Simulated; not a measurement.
Single-point calculation of GdPd

- system: GdPd (Cmcm, 4 atoms in the cell)
- method: DFT PBE+U by linear response, scalar-relativistic, plane waves, PAW

The run did not end well. It belongs to a series of runs on one base structure; here: U by linear-response. Figures and captions count atoms from 1; the log counts them from 0 in places.

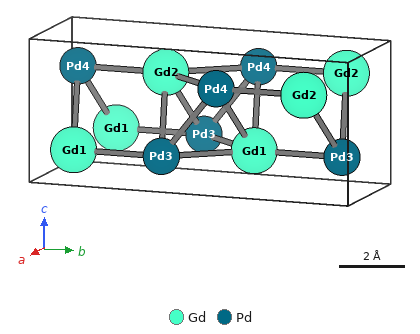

Fig. 1: The structure (ball-and-stick view of the cell 2 times as large as that of the calculation, set on its symmetry axes, seen slightly off an axis; atoms are numbered from 1 in the order of the input). Near neighbours in the crystal (not all of them lie inside the picture): Gd has 7 Pd at 2.92 to 3.02 Å; Pd has 7 Gd at 2.92 to 3.02 Å and 2 Pd at 2.91 Å.

**The input**
```yaml
crystal:
  lattice:
    - [1.8618000277, -5.2960153462, 0.0]
    - [1.8618000277, 5.2960153462, 0.0]
    - [0.0, 0.0, 4.5450352633]
  atoms:
    - { symbol: Gd, position: [0.8612808272, 0.1387191728, 0.25], spin: 7.0 }
    - { symbol: Gd, position: [0.1387191728, 0.8612808272, 0.75], spin: 7.0 }
    - { symbol: Pd, position: [0.5857625225, 0.4142374775, 0.25] }
    - { symbol: Pd, position: [0.4142374775, 0.5857625225, 0.75] }
basis:
  ecutwfc: 420
  ecutrho_ratio: 4
kpoints:
  mp_grid: { grid: [8, 8, 6] }
hamiltonian:
  xc: pbe
  hubbard:
    sites: [{ species: Gd, l: f, u_eff: linear-response }]
    lr: { qmesh: [2, 2, 2] }
    projectors: ortho-atomic
scf:
  occupations: { method: gaussian, width: 0.05 }
output:
  forces: true
  stress: true
  eigenvalues: true
  populations: true
  hubbard: { sites: [{ species: Gd, l: f }] }
  dos: { projected: true, de: 0.02 }
  write_density: true
  write_potential: true
  elf: true
  volumetric_format: npy
magnetization:
  spin_polarized: true
```

Run on 4 threads of Arm Neoverse V1, 24 GiB of memory available, shared host.

Launched with:
```bash
dft run input.yaml --threads 4 --pin off --max-ram 6144MiB --backend cpu --events-out ev --progress --plain --runs-dir out
```

**Log**
```
Warning: output.stress: scf.convergence.dr2_threshold = 1e-7 eV (the SCF's general default) is looser than the 4e-10 eV advised for a printed stress (1e-10 eV for each atom of the cell: 4). What an SCF threshold leaves in a stress goes as its square root, and in the free energy as the threshold itself, and one threshold admits the most on a small cell: of the crystals measured, under no hybrid functional and no lock of the moments, on runs that ended without the residual-converged pass, on stresses that held no estimate of that error, the worst erred by over 100 MPa in a component at 1e-7 eV an atom and by under 5 at 1e-10. Set scf.convergence.dr2_threshold to 4e-10 eV or tighter. The threshold is an SCF's pass mark: one that does not reach it within its budget of iterations ends unconverged, or closes short of it on a stop that the run arms, and scf.convergence.dr2_threshold's page says what that costs each kind of run
Engine: dft, aarch64-unknown-linux-gnu
Pseudopotentials: kind: paw
Pseudopotential: Gd, paw, valence charge 18, recommended cutoff 420 eV (normal), Gd.paw
Pseudopotential: Pd, paw, valence charge 18, recommended cutoff 420 eV (normal), Pd.paw
Functional definition: PBE
  parameter kappa = 0.804
  parameter beta = 0.06672455060314922
  exchange = pbe_x(kappa = kappa, mu = beta*pi^2/3)
  correlation = pbe_c(beta = beta)
davidson cushion auto → off  (block headroom 9 ≥ Hubbard manifold empty extent 7; pin scf.eigensolver.cushion to override)
LR-U cycle 1: input U_eff = [0.000, 0.000] eV
Crystal: 4 atoms, lattice volume = 89.629 Å³
Basis set: ecut = 420 eV, 1745 PW (Γ), exchange–correlation on 80×80×64 points (8 copies of the dense FFT grid, shifted against one another)
Bands: 52, of which v1, the nominal top of the filled ones, is band 36 counted from 1 (35 counted from 0)
Symmetry: 8 space group operations
Space group: Cmcm (ITA 63), of the structure as read, at distance tolerance 4.5e-5 Å
Magnetic group: BNS 63.457 (UNI 555), of the structure as read, at distance tolerance 4.5e-5 Å
k-points: 84 of 384
Non-local potential: Gd, projectors of the file, l = 0: 3, l = 1: 2, l = 2: 2, l = 3: 3
Non-local potential: Pd, projectors of the file, l = 0: 2, l = 1: 2, l = 2: 2, l = 3: 1
PAW form: soft (Blöchl's): semilocal exchange-correlation on the pseudo side does not see the compensation charge
PAW one-centre angular grid: Gd, 590 points (default); XC on 64 Gauss nodes
PAW one-centre angular grid: Pd, 590 points (default); XC on 64 Gauss nodes
Initial density: superposition of atomic densities (chi_scale 0.1, normalization cell, long waves kept (reshape's long-wave potential 0.00 eV rms))
Starting moments: Σ|m| = 14 μB on 2 of 4 sites
Initial wavefunctions: pseudopotential atomic-orbital guess
Functional: x = pbe(κ = 0.804, μ = 0.2195149727645171), c = pbe(β = 0.06672455060314922)
SCF iter   1: F=—  HF=-32685.619464 eV  |F-HF|=—  |Δ(HF+E_count)|=         —  Δρ=7.60e-1 (↑3.79e-1 ↓7.60e-1)  dr2=1.65e3  dr2_m=4.96e1  M=3.466 μB ∫|m|=3.473 μB  β_m=0.30  ethr=1.00e-1  ⟨swp⟩=4.5  Hψ=22264  notcnv=0
preconditioner: auto → Kerker (q_TF=auto, 2.631 Å⁻¹)  [metal: Δε(μ)=0.001 eV  Ē_g=10.626 eV  σ=0.050 eV  W_gap=0.01  n_scr=26 (ndim 8)  ℏωp=28.3 eV  f_vac=0.000  D(μ)=4.72/eV (n_scr^D=44)]
spin=Collinear: Kerker preconditioning applied to the charge; magnetization (m = ρ↑ − ρ↓) channel mixes plain (no charge-response kernel on spin).
SCF iter   2: F=—  HF=-32843.510925 eV  |F-HF|=—  |Δ(HF+E_count)|=    1.58e2  Δρ=7.46e-1 (↑7.46e-1 ↓4.46e-1)  dr2=1.17e3  dr2_m=2.30e1  M=1.494 μB ∫|m|=1.588 μB  β_m=0.30  ethr=1.00e-1  ⟨swp⟩=5.2  Hψ=31958  notcnv=0
SCF iter   3: F=—  HF=-32620.264212 eV  |F-HF|=—  |Δ(HF+E_count)|=    2.23e2  Δρ=3.89e-1 (↑1.81e-1 ↓3.89e-1)  dr2=2.67e2  dr2_m=1.04e1  M=8.485 μB ∫|m|=8.497 μB  β_m=1.00  ethr=1.00e-1  ⟨swp⟩=5.1  Hψ=28680  notcnv=0  defer=108
SCF iter   4: F=—  HF=-32704.664247 eV  |F-HF|=—  |Δ(HF+E_count)|=    8.44e1  Δρ=7.52e-1 (↑3.50e-1 ↓7.52e-1)  dr2=1.23e3  dr2_m=3.80e1  M=0.813 μB ∫|m|=0.855 μB  β_m=0.30  ethr=1.00e-1  ⟨swp⟩=4.0  Hψ=25050  notcnv=0
SCF iter   5: F=—  HF=-32609.123668 eV  |F-HF|=—  |Δ(HF+E_count)|=    9.55e1  Δρ=3.57e-1 (↑2.07e-1 ↓3.57e-1)  dr2=4.03e1  dr2_m=6.24e1  M=13.110 μB ∫|m|=13.111 μB  β_m=1.00  ethr=1.00e-1  ⟨swp⟩=4.0  Hψ=24561  notcnv=0
SCF iter   6: F=—  HF=-32642.305666 eV  |F-HF|=—  |Δ(HF+E_count)|=    3.32e1  Δρ=8.87e-1 (↑2.02e-1 ↓8.87e-1)  dr2=1.12e3  dr2_m=1.23e2  M=1.104 μB ∫|m|=1.476 μB  β_m=0.30  ethr=5.60e-2  ⟨swp⟩=4.0  Hψ=25397  notcnv=0
SCF iter   7: F=—  HF=-32625.215886 eV  |F-HF|=—  |Δ(HF+E_count)|=    1.71e1  Δρ=4.20e-1 (↑4.20e-1 ↓2.69e-1)  dr2=4.23e2  dr2_m=5.13e0  M=5.899 μB ∫|m|=5.939 μB  β_m=0.30  ethr=5.60e-2  ⟨swp⟩=4.0  Hψ=26103  notcnv=0
SCF iter   8: F=—  HF=-32606.685895 eV  |F-HF|=—  |Δ(HF+E_count)|=    1.85e1  Δρ=2.28e-1 (↑2.18e-1 ↓2.28e-1)  dr2=1.05e1  dr2_m=3.96e1  M=13.636 μB ∫|m|=13.637 μB  β_m=1.00  ethr=5.60e-2  ⟨swp⟩=3.9  Hψ=20705  notcnv=0
SCF iter   9: F=—  HF=-32599.359956 eV  |F-HF|=—  |Δ(HF+E_count)|=    7.33e0  Δρ=5.93e-2 (↑2.67e-2 ↓5.93e-2)  dr2=9.14e0  dr2_m=5.05e-1  M=14.493 μB ∫|m|=14.507 μB  β_m=1.00  ethr=1.45e-2  ⟨swp⟩=2.5  Hψ=18354  notcnv=0  defer=1
SCF iter  10: F=—  HF=-32606.149598 eV  |F-HF|=—  |Δ(HF+E_count)|=    6.79e0  Δρ=4.03e-2 (↑4.03e-2 ↓3.75e-2)  dr2=7.93e0  dr2_m=5.63e-3  M=14.621 μB ∫|m|=14.657 μB  β_m=0.30  ethr=1.27e-2  ⟨swp⟩=2.0  Hψ=17478  notcnv=0
Mixer restart at iter 10: flushing history
spin-set hold released at iteration 10 (site moments contracting): the magnetisation degrees of freedom join the quasi-Newton model from the next iteration; the mixer history was flushed
SCF iter  11: F=—  HF=-32609.559741 eV  |F-HF|=—  |Δ(HF+E_count)|=    3.41e0  Δρ=1.49e-2 (↑1.37e-2 ↓1.49e-2)  dr2=1.41e0  dr2_m=8.56e-4  M=14.531 μB ∫|m|=14.567 μB  β_m=0.65  ethr=1.10e-2  ⟨swp⟩=3.1  Hψ=20533  notcnv=0  defer=3
SCF iter  12: F=—  HF=-32615.139076 eV  |F-HF|=—  |Δ(HF+E_count)|=    5.58e0  Δρ=3.62e-2 (↑3.62e-2 ↓2.05e-2)  dr2=3.15e0  dr2_m=7.29e-2  M=14.551 μB ∫|m|=14.598 μB  β_m=0.53  ethr=1.96e-3  ⟨swp⟩=4.6  Hψ=25977  notcnv=0  defer=2
iter 13 solved again at ethr=1.03e-4 eV; its pass at ethr=1.96e-3 eV (dr2=7.43e-2 eV) is discarded
SCF iter  13: F=—  HF=-32613.594490 eV  |F-HF|=—  |Δ(HF+E_count)|=    1.54e0  Δρ=4.43e-3 (↑4.25e-3 ↓4.43e-3)  dr2=7.46e-2  dr2_m=9.77e-4  M=14.537 μB ∫|m|=14.578 μB  β_m=0.77  ethr=1.03e-4  ⟨swp⟩=2.0  Hψ=42060  notcnv=0
SCF iter  14: F=—  HF=-32613.580449 eV  |F-HF|=—  |Δ(HF+E_count)|=   1.40e-2  Δρ=4.30e-3 (↑1.44e-3 ↓4.30e-3)  dr2=1.42e-2  dr2_m=3.27e-3  M=14.465 μB ∫|m|=14.497 μB  β_m=0.70  ethr=1.03e-4  ⟨swp⟩=4.0  Hψ=24994  notcnv=0  defer=2
SCF iter  15: F=—  HF=-32613.577716 eV  |F-HF|=—  |Δ(HF+E_count)|=   2.73e-3  Δρ=1.49e-3 (↑6.66e-4 ↓1.49e-3)  dr2=1.90e-3  dr2_m=4.58e-4  M=14.486 μB ∫|m|=14.519 μB  β_m=0.85  ethr=1.97e-5  ⟨swp⟩=3.5  Hψ=19968  notcnv=0
SCF iter  16: F=—  HF=-32613.578732 eV  |F-HF|=—  |Δ(HF+E_count)|=   1.02e-3  Δρ=1.01e-3 (↑5.29e-4 ↓1.01e-3)  dr2=1.47e-3  dr2_m=1.22e-4  M=14.474 μB ∫|m|=14.504 μB  β_m=0.92  ethr=2.63e-6  ⟨swp⟩=3.0  Hψ=20533  notcnv=0
SCF iter  17: F=—  HF=-32613.578475 eV  |F-HF|=—  |Δ(HF+E_count)|=   2.57e-4  Δρ=2.97e-4 (↑8.02e-5 ↓2.97e-4)  dr2=1.02e-4  dr2_m=1.36e-5  M=14.475 μB ∫|m|=14.505 μB  β_m=0.91  ethr=2.05e-6  ⟨swp⟩=2.6  Hψ=15138  notcnv=0
SCF iter  18: F=—  HF=-32613.578474 eV  |F-HF|=—  |Δ(HF+E_count)|=   5.72e-7  Δρ=1.18e-4 (↑5.95e-5 ↓1.18e-4)  dr2=2.05e-5  dr2_m=1.10e-6  M=14.478 μB ∫|m|=14.507 μB  β_m=0.96  ethr=1.41e-7  ⟨swp⟩=4.0  Hψ=20587  notcnv=0
SCF iter  19: F=—  HF=-32613.578475 eV  |F-HF|=—  |Δ(HF+E_count)|=   3.11e-7  Δρ=1.59e-5 (↑1.59e-5 ↓1.40e-5)  dr2=1.16e-6  dr2_m=7.46e-9  M=14.477 μB ∫|m|=14.507 μB  β_m=0.98  ethr=2.85e-8  ⟨swp⟩=3.0  Hψ=16332  notcnv=0
SCF iter  20: F=—  HF=-32613.578475 eV  |F-HF|=—  |Δ(HF+E_count)|=   1.29e-7  Δρ=9.00e-6 (↑3.04e-6 ↓9.00e-6)  dr2=1.28e-7  dr2_m=1.26e-8  M=14.477 μB ∫|m|=14.507 μB  β_m=0.99  ethr=1.62e-9  ⟨swp⟩=4.2  Hψ=17504  notcnv=0
SCF iter  21: F=—  HF=-32613.578475 eV  |F-HF|=—  |Δ(HF+E_count)|=   4.75e-9  Δρ=2.74e-6 (↑2.74e-6 ↓2.51e-6)  dr2=2.59e-8  dr2_m=1.41e-10  M=14.477 μB ∫|m|=14.507 μB  β_m=0.99  ethr=1.78e-10  ⟨swp⟩=3.2  Hψ=15697  notcnv=0
SCF iter  22: F=—  HF=-32613.578475 eV  |F-HF|=—  |Δ(HF+E_count)|=   2.57e-9  Δρ=1.00e-6 (↑6.71e-7 ↓1.00e-6)  dr2=4.17e-9  dr2_m=6.27e-11  M=14.477 μB ∫|m|=14.507 μB  β_m=0.94  ethr=3.60e-11  ⟨swp⟩=3.5  Hψ=17692  notcnv=0
SCF iter  23: F=—  HF=-32613.578475 eV  |F-HF|=—  |Δ(HF+E_count)|=  4.91e-10  Δρ=2.78e-7 (↑2.78e-7 ↓2.34e-7)  dr2=1.79e-10  dr2_m=4.39e-12  M=14.477 μB ∫|m|=14.507 μB  β_m=0.97  ethr=5.79e-12  ⟨swp⟩=3.4  Hψ=17179  notcnv=0
SCF iter  24: F=—  HF=-32613.578475 eV  |F-HF|=—  |Δ(HF+E_count)|=  3.64e-12  Δρ=8.67e-8 (↑7.32e-8 ↓8.67e-8)  dr2=2.05e-11  dr2_m=6.61e-13  M=14.477 μB ∫|m|=14.507 μB  β_m=0.99  ethr=1.51e-12 (applied; sched 1.00e-12)  ⟨swp⟩=2.7  Hψ=15058  notcnv=0
SCF iter  25: F=-32613.578475 eV  HF=-32613.578475 eV  |F-HF|=0.00e0  |Δ(HF+E_count)|=  7.28e-12  Δρ=2.13e-8 (↑1.26e-8 ↓2.13e-8)  dr2=9.45e-13  dr2_m=1.41e-13  M=14.477 μB ∫|m|=14.507 μB  ethr=1.48e-12 (applied; sched 1.00e-12)  ⟨swp⟩=2.0  Hψ=14810  notcnv=0
SCF 1 converged in 25 iterations: F = -32613.578475 eV  dr2 = 9.45e-13
  greatest PAW one-centre occupation: 0.999 electrons in one spin orbital (limit 2), on the Gd atom at site 1 (counted from 0), in its partial waves of l = 0
```

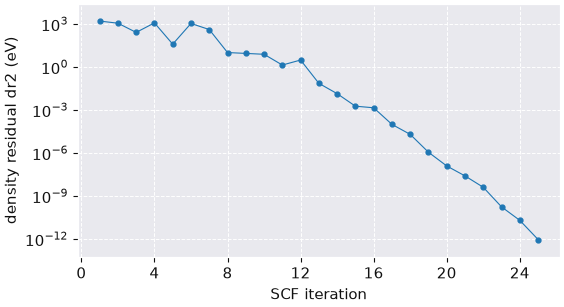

Fig. 2: Convergence of the self-consistent field: density residual dr2 against the SCF iteration. The run ended after 25 iterations.

```
LR-U reference ψ shed before the perturbed-orbit SCFs — 0.23 GiB of wavefunction and exchange-operator storage released
NSCF: frozen V_eff on 84 k-points
NSCF: frozen V_eff on 272 k-points
DFPT response loops at q = (0, -0.5, 0) (fractional): preconditioner auto → Kerker (q_TF=auto, 2.631 Å⁻¹) (partly filled bands, converged f_vac=0.000); β = 1.00, the filter's whole step (`scf.mixing.beta` (0.30) is not read by the response loops under this deck's `scf.mixing.preconditioner`; to damp them name `kerker` or `kerker_dos`, under which they read `scf.mixing.beta`, and type it under 1.00, their step now; both keys bind the ground state too); Broyden in place of MSR1
Step cancelled. What follows is not a result of the run: it is the report of the last solve that finished, which converged after 25 SCF iterations.
Magnetization: 14.4772 μB (43.2386 up, 28.7614 down)
Absolute magnetization: 14.5098 μB (∫|ρ↑−ρ↓|, with the PAW one-centre terms)
Spin contamination: 0.0289 ħ² per cell (⟨S²⟩ above its minimum at these occupations)
Per-site moments (μB) at R_I (Å): [(6.992954037387311, 1.203798065126421), (6.992954037387312, 1.203798065126421), (0.012701518453318988, 1.2001618791370516), (0.012701518453319172, 1.2001618791370516)]
Free energy (F): -32613.578475 eV
Harris-Foulkes:  -32613.578475 eV  (|F-HF|=0.00e0)
Internal energy: -32613.574543 eV  (E = F + TS)
E sigma→0 (E₀):  -32613.576509 eV
Entropy (-TS):   -0.003932 eV (-0.983 meV/atom)
Fermi energy:    15.953060 eV
--- Per-component energies (eV) ---
  E_band       = -369.432666
  E_kinetic    = 1840.037136
  E_local      = -8261.880846  (includes V_loc(G=0)·N_el)
  E_nonlocal   = 1010.581284
  E_hartree    = 3422.442454
  E_xc         = -806.957430
  E_vxc        = -933.046284  (∫ρ·V_xc dr)
  E_paw        = -20400.464931  (= ΣΔE_a)
  E_vpaw       = -870.009249  (= ΣTr[D̂ρ^β])
  E_aug_tail   = 0.000399  (compensation charges beyond the density's cutoff)
  E_ewald      = -9417.332609
  E_smearing   = -0.003932  (= −TS)
  E_closure    = -0.000000  (closes the sum)
  Σ components = -32613.578475   (vs F -32613.578475, Δ=0.00e0)
--- Forces (eV/Å), atoms counted from 1 ---
  atom   1  Gd     0.00000000    -0.04329170     0.00000000
  atom   2  Gd     0.00000000     0.04329170     0.00000000
  atom   3  Pd     0.00000000    -0.03353995     0.00000000
  atom   4  Pd     0.00000000     0.03353995     0.00000000
  max |Σ_I F_I| component: 1.39e-17 eV/Å
--- Stress (GPa, compression-positive) ---
        3.258308       0.000000       0.000000
        0.000000       2.971843       0.000000
        0.000000       0.000000       3.000474
  P = ⅓ Tr σ = 3.0769 GPa (30.769 kbar)
End of that report.
Error: SIGTERM received: cancelled by the caller after 1 completed linear-response U shifts
```

**Outcome**

- outcome: stopped at the time limit
- space group (tolerance 0.01 Å): Cmcm (63)
- wall time: 2.5 min (CPU time 9.8 min)
- peak memory: 2.5 GiB

**What went wrong**

The run was cut off by its time limit, so the output is incomplete. Warnings of the run: the SCF threshold is looser than advised for the printed stress.
